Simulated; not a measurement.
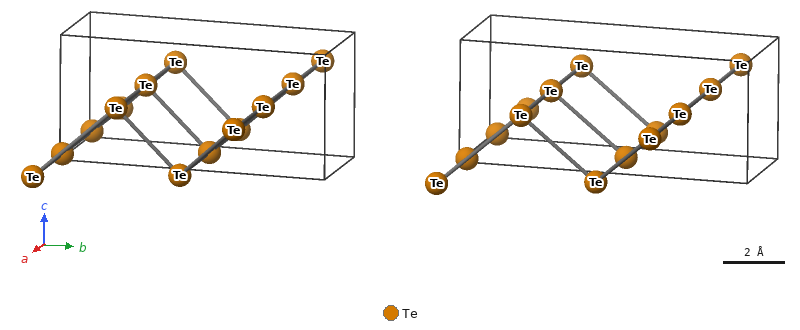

Two geometries of crystalline Te (built on the Ga_15 type) (coarse preliminary run), drawn at one scale. One is the start of a relaxation, the other its converged end. The picture is a ball-and-stick view of the conventional cell (2 times the calculation's cell), repeated 3 × 1 × 1 with one cell outlined, seen slightly off an axis. Lengths and directions refer to the drawn axes.

Computed with DFT PBE, scalar-relativistic, plane waves, PAW. (plane-wave cutoff 420 eV; k-point mesh 6 × 6 × 4; occupations gaussian; smearing width 0.1 eV; no spin polarisation; cell and atoms relaxed; force threshold 0.04 eV/Å; at most 70 steps)

**Which one is relaxed?**

The left one is the relaxed one. Case: Ga type (C2/c, No. 15). The largest moves relative to the cell, 0.091 Å, are those of Te atoms. Cell: a 3.395 → 3.323 Å (−2.1 %), b 9.885 → 9.079 Å (−8.2 %), c 4.090 → 4.207 Å (+2.9 %), β 92.0° → 90.4°. Volume −7.5 %. Among the contacts that change: Te–Te 3.300 → 3.041 Å, Te–Te 3.395 → 3.323 Å, Te–Te 3.515 → 3.553 Å, Te–Te 3.584 → 3.567 Å. Among the angles between lasting bonds that change: Te–Te–Te 76.6° → 87.5°. The space group stays C2/c (No. 15). The energy falls by 101 meV per atom in 3 accepted moves (4 points after the start). The largest force component goes from 0.54 to 0.0083 eV/Å. Pressure: −4.31 GPa at the start and −0.10 GPa at the end. At 1 point the geometry stayed and the basis and grid were re-selected for the new cell (energy shift of 0.3 meV per atom at most each time). The run took about 12 core-seconds on a shared host.

Limits of the set-up: the k-point mesh is coarse for a cell with partly filled bands.
